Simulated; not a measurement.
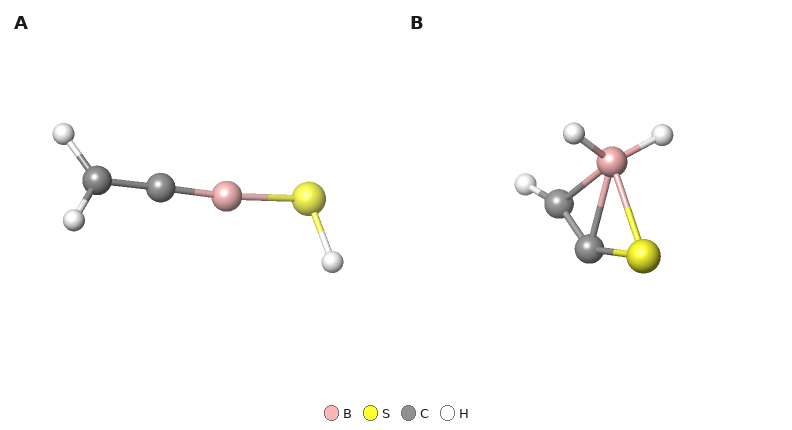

2 stationary structures of one formula. Geometries: PBE-D4/def2-SVP. Electronic energies: PBE-D4/def2-SVP, without zero-point energy. No frequency run is at hand to confirm each as a minimum. Each is one conformer, not always the lowest.

**Which is lowest in energy, and by how much?**

A is lowest; B lies 52.4 kJ/mol above it (Cs).

Timing: of two timed runs behind this (inputs of 7 atoms), the shorter took 9 s of wall time and the longer 38 s, on 2 threads of Arm Neoverse V2. The hosts were shared, and the program was a development build.
